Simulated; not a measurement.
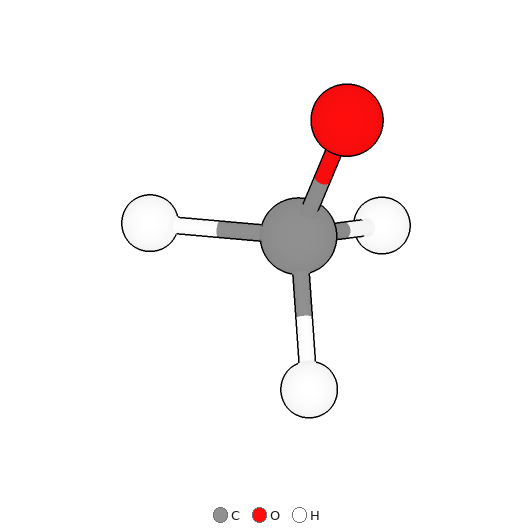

Simulated data, not a measurement (program: the program).

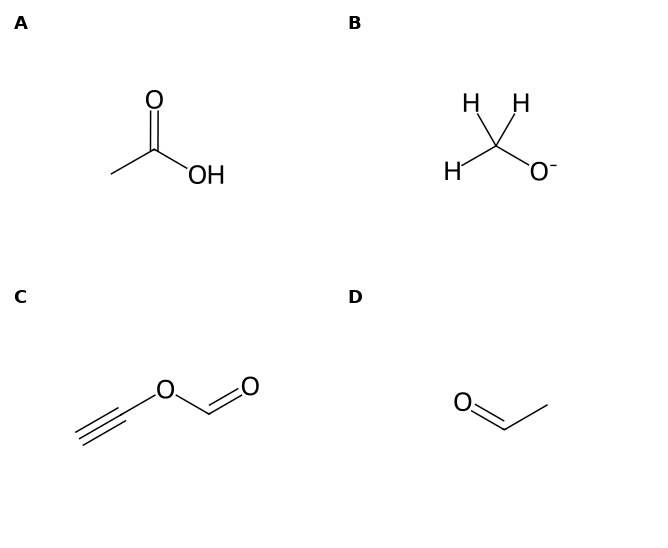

### The first picture shows one of the molecules drawn in the second. Which?

B, `C[O-]`.

Time and hardware: 4 timed runs behind this (inputs of 5 to 8 atoms) needed 6 to 32 s of wall time each, on 2 to 4 threads (processor not recorded). The program was a development build.
